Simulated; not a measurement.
## Geometry relaxation, with input and output: AsN

The run: geometry relaxation of AsN, SMILES N#[As]. Method and program: RKS PBE-D4/def2-SVP.

Figures and captions count atoms from 1; the log counts them from 0 in places.

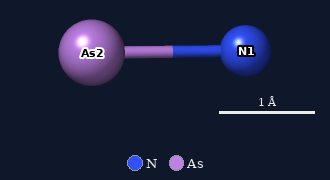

The structure as given in the input (ball-and-stick view, seen on its broad side; atoms are numbered from 1 in the order of the input).

**The input**
```yaml
crystal:
  periodic: [false, false, false]
  atoms:
    - { symbol: "N", position_ang: [0.0, 0.0, -0.02805088] }
    - { symbol: As, position_ang: [0.0, 0.0, 1.60144088] }
basis:
  gaussian: { orbitals: def2-SVP }
hamiltonian:
  xc: pbe
  dispersion: d4
relax:
  f_tol: 0.002
  max_steps: 150
```

Machine: 1 thread of Intel Xeon @ 2.50GHz (Skylake/Cascade Lake), 189 GiB of memory available, shared host.

Run as:
```bash
dft run input.yaml --threads 1 --pin off --max-ram 2560MiB --backend cpu --events-out ev --progress --plain --runs-dir out
```

**Output**
```
The last accepted step is kept in [file] (removed where the run ends without a failure and the disk answers)
Engine: dft, x86_64-unknown-linux-gnu
Functional definition: PBE
  parameter kappa = 0.804
  parameter beta = 0.06672455060314922
  exchange = pbe_x(kappa = kappa, mu = beta*pi^2/3)
  correlation = pbe_c(beta = beta)
535 factors; their error is unknown
mean field evaluation 1: about -62293.5507 eV, gradient 8.4e1 eV
mean field evaluation 2: about -62167.7826 eV, gradient 1.8e2 eV
mean field evaluation 4: about -62310.0245 eV, gradient 1.1e1 eV
mean field evaluation 8: about -62310.3621 eV, gradient 7.0e-2 eV
mean field evaluation 16: about -62310.3171 eV, gradient 6.1e-5 eV
mean field -62310.31714588 eV, -2289.8619196613 hartree, gradient 6.1e-5 eV, S^2 0.000000; 0 other end points of the search recorded, 0 dependent functions left out
the calculation of the forces begins
reference -62310.31716592 eV, -2289.8619203978 hartree; 20, 20 occupied and 26, 26 virtual orbitals, 535 factors
relax step   1: F+E_penalty+E_count = -62310.34279272 eV  Δ(F+E_penalty+E_count) = +0.000e0 eV  max|allowed force component| = 2.201e-2 eV/Å  Δτ_max = 0.0000 Å  (25 SCF iters, accepted)
these checks for a lower state are left out or cut short: starts, cluster_reference, orbital_swaps, neighbouring_geometries, increment
535 factors; their error is unknown
mean field -62310.31714965 eV, -2289.8619197996 hartree, gradient 1.4e-5 eV, S^2 0.000000; 0 other end points of the search recorded, 0 dependent functions left out
the calculation of the forces begins
reference -62310.31716969 eV, -2289.8619205361 hartree; 20, 20 occupied and 26, 26 virtual orbitals, 535 factors
relax step   2: F+E_penalty+E_count = -62310.34279687 eV  Δ(F+E_penalty+E_count) = -4.150e-6 eV  max|allowed force component| = 7.507e-3 eV/Å  Δτ_max = 0.0001 Å  (18 SCF iters, accepted)
these checks for a lower state are left out or cut short: starts, cluster_reference, orbital_swaps, neighbouring_geometries, increment
535 factors; their error is unknown
mean field -62310.31714999 eV, -2289.8619198123 hartree, gradient 5.9e-6 eV, S^2 0.000000; 0 other end points of the search recorded, 0 dependent functions left out
the calculation of the forces begins
reference -62310.31717003 eV, -2289.8619205488 hartree; 20, 20 occupied and 26, 26 virtual orbitals, 535 factors
relax step   3: F+E_penalty+E_count = -62310.34279741 eV  Δ(F+E_penalty+E_count) = -5.455e-7 eV  max|allowed force component| = 2.338e-6 eV/Å  Δτ_max = 0.0001 Å  (17 SCF iters, accepted)
535 factors; their error is unknown
mean field evaluation 32: about -62310.0246 eV, gradient 1.1e1 eV
```

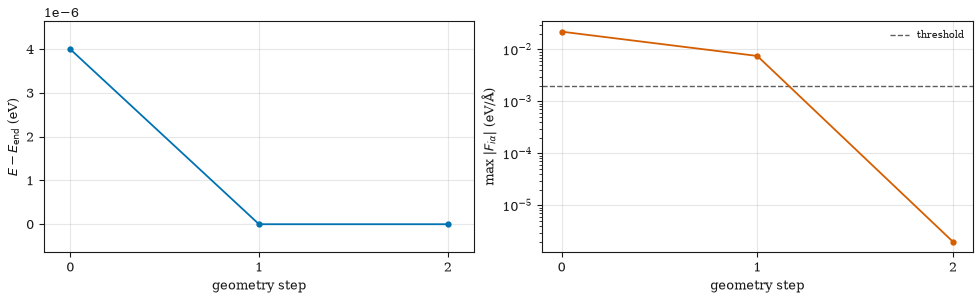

Progress of the relaxation, step by step (the first geometry is step 0 here and step 1 in the log). The atoms keep their places after the best rigid fit (all moves are under 0.005 Å). Over 2 geometry steps the energy falls by next to nothing (0.0 eV). The largest force component goes from 0.022 to under 0.0001 eV/Å.

```
mean field -62310.31714999 eV, -2289.8619198123 hartree, gradient 7.0e-6 eV, S^2 0.000000; 1 other end points of the search recorded, 0 dependent functions left out
the calculation of the forces begins
reference -62310.31717003 eV, -2289.8619205488 hartree; 20, 20 occupied and 26, 26 virtual orbitals, 535 factors
Total energy: -62310.34281745 eV, -2289.8628630741 hartree
Atom 0 at    -0.000000     0.000000    -0.027838 Å, force    -0.000000     0.000000    -0.000002 eV/Å
Atom 1 at     0.000000    -0.000000     1.601228 Å, force     0.000000    -0.000000     0.000002 eV/Å
Dipole moment:     0.000000    -0.000000     0.546402 e Å
```

**Trajectory as extended XYZ (Å, eV, eV/Å), 3 frames, from step=1 to step=3**
```
2
Properties=species:S:1:pos:R:3:forces:R:3 step=1 energy=-62310.34279
N     0.0000    0.0000   -0.0281    0.0000   0.0000   0.0220
As    0.0000    0.0000    1.6014    0.0000   0.0000  -0.0220
2
Properties=species:S:1:pos:R:3:forces:R:3 step=2 energy=-62310.34280
N     0.0000    0.0000   -0.0279    0.0000   0.0000   0.0075
As    0.0000    0.0000    1.6013    0.0000   0.0000  -0.0075
2
Properties=species:S:1:pos:R:3:forces:R:3 step=3 energy=-62310.34280
N     0.0000    0.0000   -0.0278    0.0000   0.0000   0.0000
As    0.0000    0.0000    1.6012    0.0000   0.0000   0.0000
```

**Results in brief**

- outcome: converged
- total energy: −62310.3428 eV
- mean-field energy: −62310.3172 eV
- SCF solution under orbital rotations: stable
- largest force (length of the vector) at the end: under 0.001 eV/Å
- wall time: 5.4 s
- peak memory: 0.1 GiB
